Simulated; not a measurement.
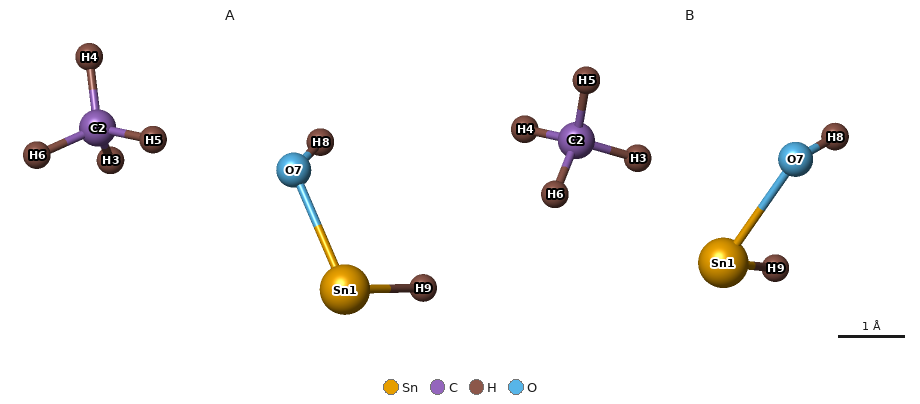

Two geometries of CH6OSn, drawn at one scale. One is the start of a relaxation, the other its converged end. A ball-and-stick model, seen at a tilt.

The calculation used RKS B3LYP/def2-SVP. Set-up: no spin polarisation; force threshold 0.03 eV/Å; at most 50 steps.

Which of the two is the end point?

Structure A is the relaxed one. The run was meant to prepare an end point of a later path (reaction) calculation, from a guessed geometry; whether the relaxed structure still is that end point isn't judged here. After 36 accepted moves (44 points after the start) the energy has fallen by 8.52 kJ/mol. The largest force component goes from 0.15 to 0.014 eV/Å. The line search rejected the trial steps at points 2, 10, 15, 18, 22, 26, 30, 34 of the run, counted from 0. The forces were under the threshold at step 27 (counted from 0), but the run went on from there. The largest move after the best rigid fit is that of H9, 1.87 Å. Largest moves by element: H 1.87 Å, Sn 1.43 Å, O 0.82 Å, C 0.35 Å.

Limits of the set-up: the start holds two separate molecules, 2.7 Å apart at their closest, whose relative position is a soft coordinate and is computed without a dispersion correction.

The B3LYP/def2-SVP relaxation behind this (9 atoms in its input) took 1.7 min (wall time) on 2 threads of Arm Neoverse V1, with a peak memory of 0.17 GiB. The command was `dft run input.yaml --threads 2 --pin off --max-ram 3072MiB --backend cpu --events-out ev --progress --plain --runs-dir out`. The host was shared with other jobs. The program was a development build.
